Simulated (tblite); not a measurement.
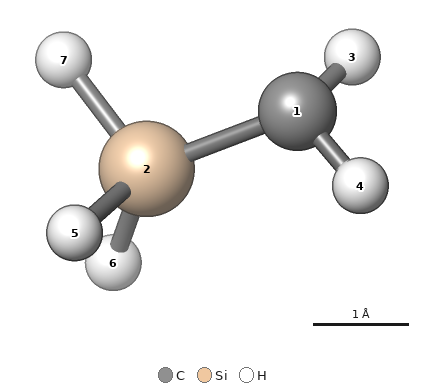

*The structure (ball-and-stick view, seen at a tilt; atoms are numbered from 1 in the order of the input).*

# Frequency calculation, with input and output: CH$_{5}$Si (charge −1)

CH$_{5}$Si, charge −1, SMILES [CH2-][SiH3], computed with GFN2-xTB harmonic vibrations, gas phase (tblite 0.8.0).

The input
```
{"job": {"kind": "ir", "xc": "GFN2-xTB", "basis": "xTB"}, "charge": -1, "multiplicity": 1}
C     -0.979642    -0.107886     0.019722
Si     0.811065     0.027978    -0.102978
H     -1.339421    -1.087938     0.375966
H     -1.519866     0.126619    -0.912948
H      1.208595     1.428012    -0.492649
H      1.831658    -0.741979    -0.969629
H      1.451119    -0.202819     1.241407
```

The first line tells a small driver script what to run in tblite; the rest is the geometry in Å.

Run on 1 CPU thread, shared host.

Launch command:
```bash
OMP_NUM_THREADS=1 python <driver script> task.json out
```

What the program printed
```
mode    cm-1     km/mol
  1     305.8      0.60
  2     535.5    106.13
  3     550.7    114.59
  4     677.2    142.75
  5     821.2    249.82
  6     906.7    291.67
  7     913.8     67.40
  8     937.8    208.89
  9     988.5    429.55
 10    1498.9    963.79
 11    1507.8     26.53
 12    1771.0   1006.97
 13    1828.2    518.57
 14    2776.1    338.87
 15    2796.6    248.12
ZPE 112.544  H(298)-E 125.604  G(298)-E 48.383 kJ/mol  S 259.00 J/(mol K)
```

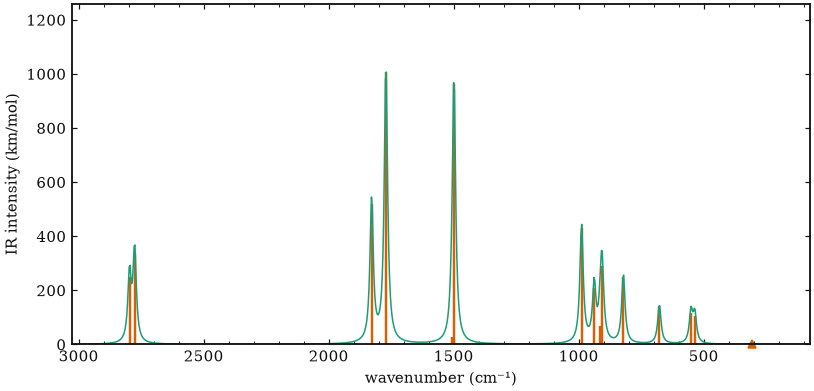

*Harmonic infrared spectrum, unscaled: sticks (degenerate modes added up, dark ones marked on the axis) with a Lorentzian envelope of 16 cm⁻¹ full width, scaled to the tallest stick.*

15 modes from 306 to 2797 cm⁻¹, none imaginary. The strongest line is at 1771 cm⁻¹ (1007 km/mol). All modes, in cm⁻¹ (km/mol): 306 (0.6), 536 (106), 551 (115), 677 (143), 821 (250), 907 (292), 914 (67), 938 (209), 988 (430), 1499 (964), 1508 (27), 1771 (1007), 1828 (519), 2776 (339), 2797 (248).

Key numbers

| quantity | value |
| --- | --- |
| outcome | converged |
| total energy | −177.5648 eV |
| zero-point energy | 26.8990 kcal/mol |
| peak memory | 0.47 GiB |

The GFN2-xTB harmonic vibrations run behind this (7 atoms in its input) needed 0.12 s on one thread of Intel Xeon at 2.8 GHz. The machine was shared with other jobs.
